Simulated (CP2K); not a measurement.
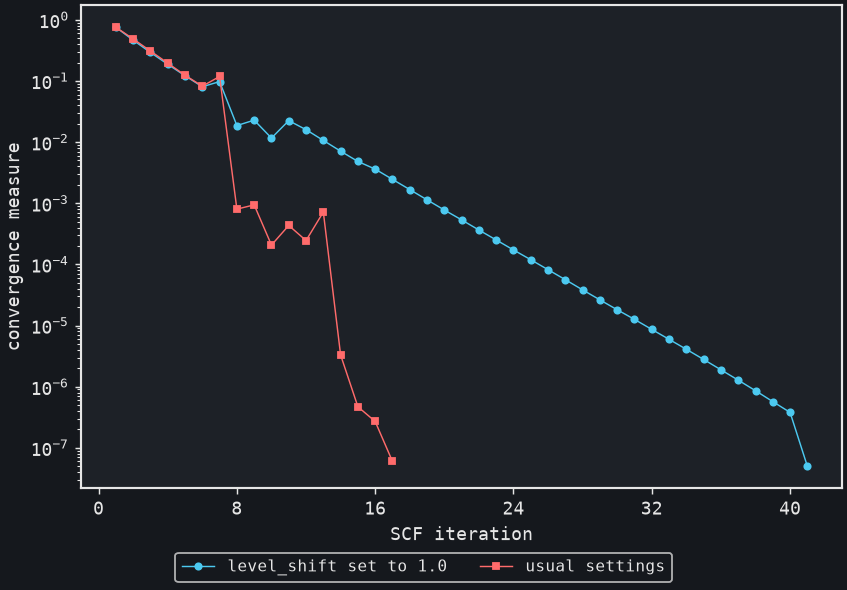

Two SCF runs that differ in one setting.
- system: CH4OZn (SMILES [CH3][Zn][OH])
- method: CP2K, RHF PM3

Q: Which runs converged, and in how many iterations?

A: “usual settings” converged in 17 iterations. “level_shift set to 1.0” converged in 41 iterations. A level shift pushes the empty orbitals up, which shortens each step: safer, but slower. Both end at the same energy within 1 meV.

Of two timed runs behind this (inputs of 7 atoms), the shorter took 0.42 s of wall time and the longer 0.46 s, on one thread of Arm Neoverse N1. The hosts were shared with other jobs.
